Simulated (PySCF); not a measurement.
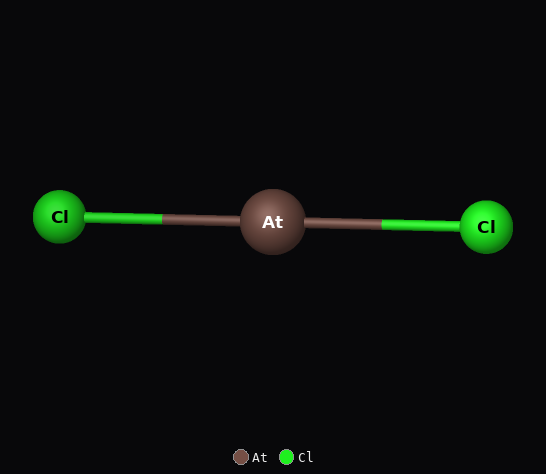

Charge −1, singlet. Computed geometry: PBE0/def2-TZVPD with core potentials optimisation.

Describe the molecule.

Formula AtCl2(-). This geometry has D∞h symmetry. All atoms lie on one line. Coordination: 1 At linear.

More results for the same structure follow; atom numbers are the same in all pictures, views and colours differ.

## Vibrations

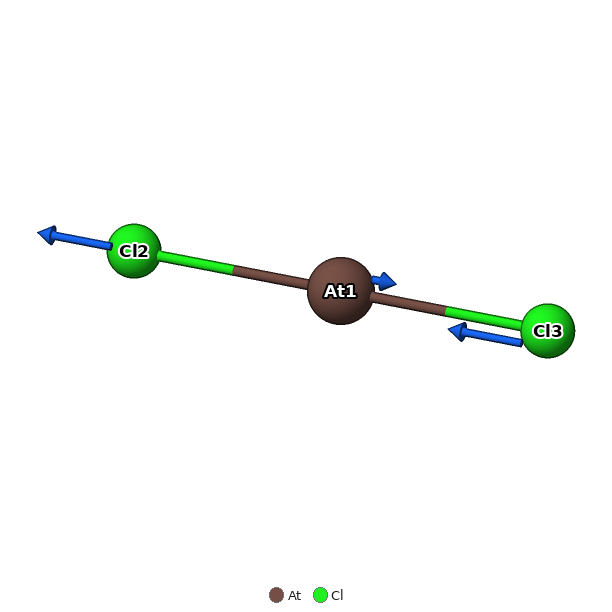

The arrows show one normal mode. Harmonic vibrations computed with RKS-based PBE0, At def2-TZVPD with ECP60, Cl def2-TZVPD; scalar-relativistic core potentials; density fitting (PySCF 2.14.0) at a stationary point of the same level.

> Describe the motion.

Mostly out-of-phase stretching of 2 At–Cl bonds.

> Estimate its harmonic wavenumber.

227 cm⁻¹, symmetry σu+ in D∞h, infrared intensity 217 km/mol; it is mode 3 of 4 counted from the lowest.

## Thermal motion

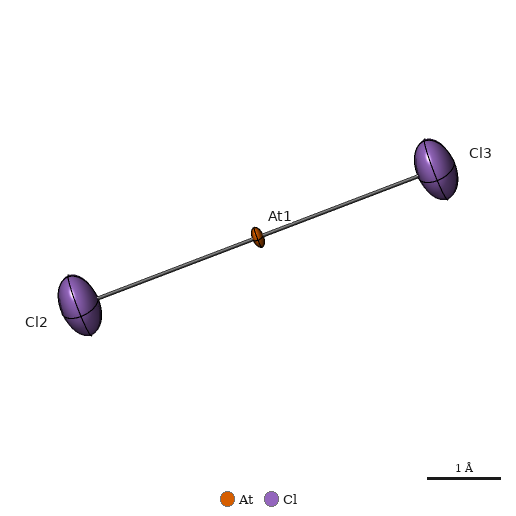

Displacement ellipsoids at the 50 % level, enlarged 3 times, from the internal vibrations of the free molecule (harmonic, no overall translation or rotation; no half-axis is drawn under 0.075 Å). Vibrations computed with RKS-based PBE0, At def2-TZVPD with ECP60, Cl def2-TZVPD; scalar-relativistic core potentials; density fitting (PySCF 2.14.0). Temperature: 298 K.

List U_eq and the three principal root-mean-square amplitudes for each kind of atom.

```tsv
atom	U_eq (Å²)	rms amplitudes (Å)
At1	0.00074	0.013, 0.032, 0.032
Cl2, Cl3	0.0072	0.057, 0.096, 0.096
```

## Charges

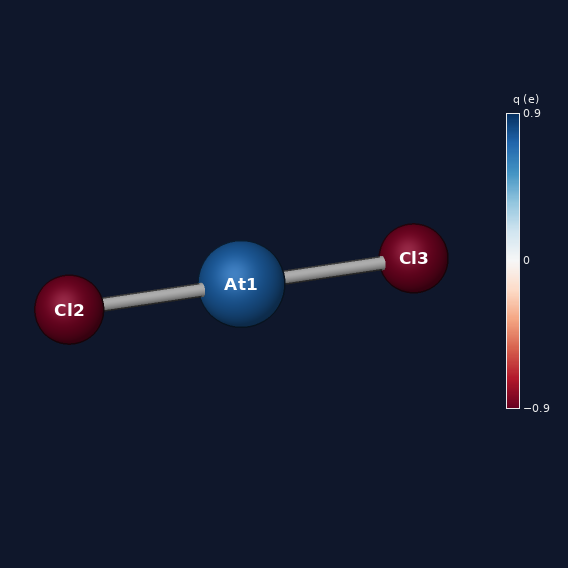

Atoms are coloured by their atomic polar tensor charges. Properties computed with RKS-based PBE0, At def2-TZVPD with ECP60, Cl def2-TZVPD; scalar-relativistic core potentials; density fitting (PySCF 2.14.0).

List the atomic polar tensor charges.

```tsv
atom	value (e)
At1	0.76
Cl2	−0.88
Cl3	−0.88
```

The PySCF run behind this (3 atoms in its input) took 28 s of wall time on 2 threads of Arm Neoverse V2. The host was shared with other jobs.
